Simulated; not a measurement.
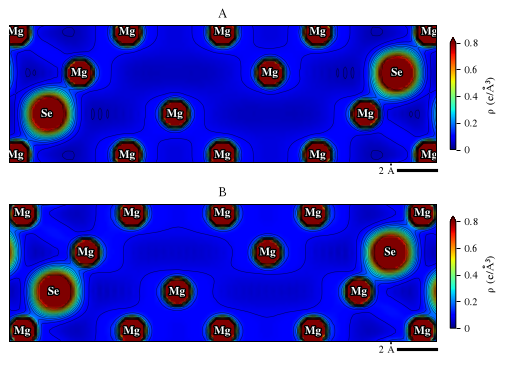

Mg4Se. The valence pseudo-density of two cells that differ in size and shape, on the (110) plane of each (indices in the axes of the calculation cell), at one length scale and on one colour scale: A has 25.8 Å³ an atom and B 22.8.

All numbers below come from DFT PBE, scalar-relativistic, plane waves, PAW.

Core electrons are frozen (PAW), and the valence fields are smoothed inside the atomic spheres.

The larger cell:

```
Mg Se
1.0
     3.71301    0.00000    0.00000
    -1.85651    3.21556    0.00000
     0.00000    0.00000   21.57232
Mg Se
8 2
Cartesian
  0.0000 0.0000 0.0000
  1.8565 1.0718 3.3167
  0.0000 2.1437 18.2556
  1.8565 1.0718 13.2650
  0.0000 0.0000 10.7862
  0.0000 2.1437 8.3073
  0.0000 0.0000 5.8191
  0.0000 0.0000 15.7532
  1.8565 1.0718 19.9095
  0.0000 2.1437 1.6628
```

The smaller cell: a = 3.556 Å, b = 3.556 Å, c = 20.861 Å, α = 90.00°, β = 90.00°, γ = 120.00°.

> What does the compression do to the bonding and the properties?

From the larger cell to the smaller, the shortest Mg–Se contact goes from 2.71 to 2.63 Å, and the density at its midpoint from 0.26 to 0.29 e/Å³; the pressure goes from −1.8 to 2.4 GPa.

Of two timed runs behind this (PBE fixed-volume relaxation; inputs of 10 atoms), the shorter took 1.9 min of wall time and the longer 2.3 min, on one thread of Intel Xeon Platinum 8488C (Sapphire Rapids). The hosts were shared with other jobs. The program was a development build.
